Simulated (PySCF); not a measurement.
## Electronic structure of C₅H₁₃BOS in real space

```yaml
atoms:
  - { symbol: C, position_ang: [3.1198, 0.5905, 1.2063] }
  - { symbol: C, position_ang: [1.9211, 0.5589, 0.2676] }
  - { symbol: O, position_ang: [1.1289, -0.5763, 0.5624] }
  - { symbol: B, position_ang: [0.1003, -1.0243, -0.1433] }
  - { symbol: C, position_ang: [-0.4419, -0.3999, -1.5151] }
  - { symbol: C, position_ang: [-1.9518, -0.1701, -1.5593] }
  - { symbol: S, position_ang: [-2.4836, 1.2568, -0.5548] }
  - { symbol: C, position_ang: [-2.4655, 0.5209, 1.1011] }
  - { symbol: H, position_ang: [2.7850, 0.6309, 2.2393] }
  - { symbol: H, position_ang: [3.7204, -0.3056, 1.0731] }
  - { symbol: H, position_ang: [3.7322, 1.4629, 0.9965] }
  - { symbol: H, position_ang: [2.2606, 0.5173, -0.7739] }
  - { symbol: H, position_ang: [1.3134, 1.4629, 0.3980] }
  - { symbol: H, position_ang: [-0.4043, -1.9891, 0.3049] }
  - { symbol: H, position_ang: [-0.2039, -1.1098, -2.3143] }
  - { symbol: H, position_ang: [0.0456, 0.5413, -1.7773] }
  - { symbol: H, position_ang: [-2.2802, 0.0774, -2.5694] }
  - { symbol: H, position_ang: [-2.5036, -1.0416, -1.2081] }
  - { symbol: H, position_ang: [-3.1885, -0.2896, 1.1432] }
  - { symbol: H, position_ang: [-2.7441, 1.3068, 1.7958] }
  - { symbol: H, position_ang: [-1.4689, 0.1513, 1.3267] }
```

Geometry: GFN2-xTB.

Method: PBE0/pcSseg-1, SCF density, gas phase, non-relativistic in PySCF.

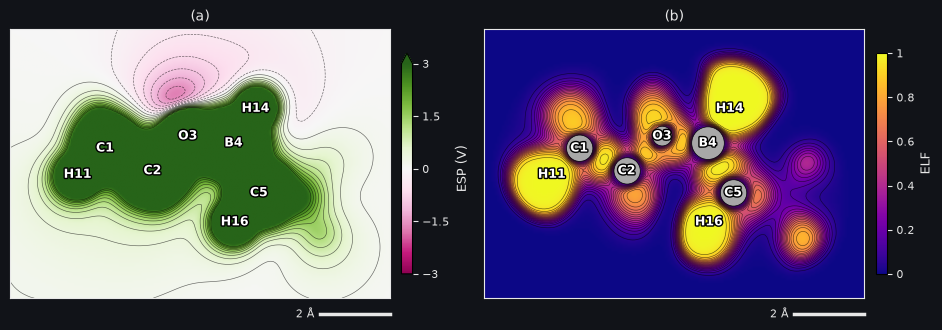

Figure 1. (a) electrostatic potential; (b) ELF on the plane of atoms O3, B4 and C5. Grey discs cover the atomic cores in the ELF map.

Question: Read the bonding off the picture.

Answer: Atoms in the plane: C, O, B and H. B–O (1.33 Å): the ELF peaks at about 0.90 between the atoms: a short, strongly polar bond. C–O (1.42 Å): the ELF peaks at about 0.90 between the atoms; a shared but strongly polarised pair. C–C (1.52 Å): the ELF peaks at about 0.95 between the atoms, as expected for localised, covalent bonding. C–B (1.60 Å): the ELF peaks at about 1 between the atoms: a covalent bond. C–H (1.09 Å): the ELF climbs to about 1 towards the hydrogen, as it does in any bond to H (an ordinary covalent bond to hydrogen). The ELF also peaks beside O3, away from the bonds: lone-pair regions. In this plane, outside the dense part of the molecule, the potential is most negative (−1.7 V) near O3.

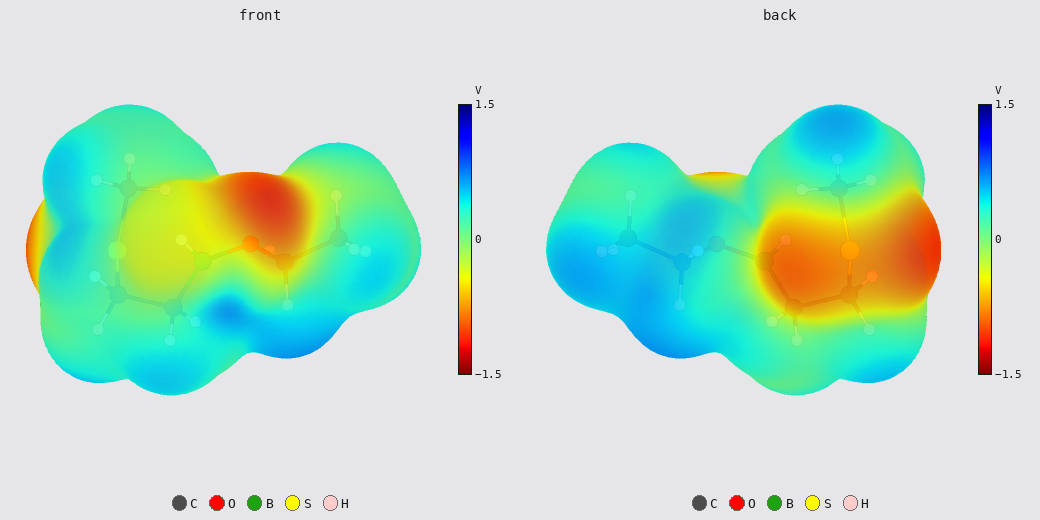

Figure 2. The molecular electrostatic potential painted on the density surface at 0.001 e/bohr³, seen from the front and from behind; red is negative and blue positive.

Question: Where is the surface potential most negative and most positive?

Answer: The most negative region (about −1.1 V, or −25 kcal/mol for a unit charge) lies over O3 and S7, the most positive (about +0.7 V, or +16 kcal/mol for a unit charge) over the B, C and H atoms.

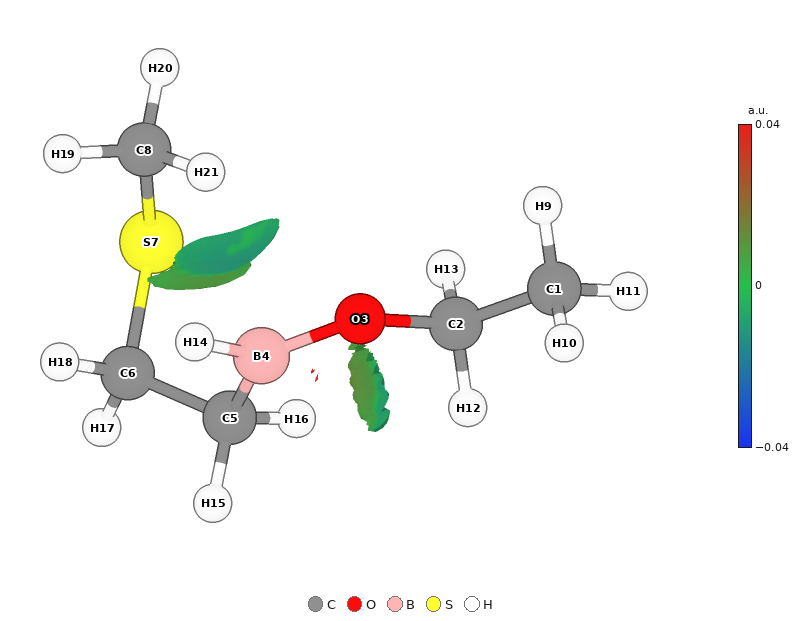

Figure 3. Non-covalent interaction (NCI) plot: the surface where the reduced density gradient is 0.6, for densities under 0.05 a.u., coloured by sign(λ₂)ρ; seen at a tilt.

Question: Identify the weak interactions.

Answer: Between H21 on one side and B4 on the other: a weak contact, attractive (blue-green) on one side and crowded (olive to red) on the other; between H16 and C5 on one side and C2 and H12 on the other: a weak contact, attractive (blue-green) on one side and crowded (olive to red) on the other.

The PBE0/pcSseg-1 NMR shielding run behind this (21 atoms in its input) took 61 s of wall time on one thread of Arm Neoverse V1, with a peak memory of 0.91 GiB. The host was shared, so the time is rough.
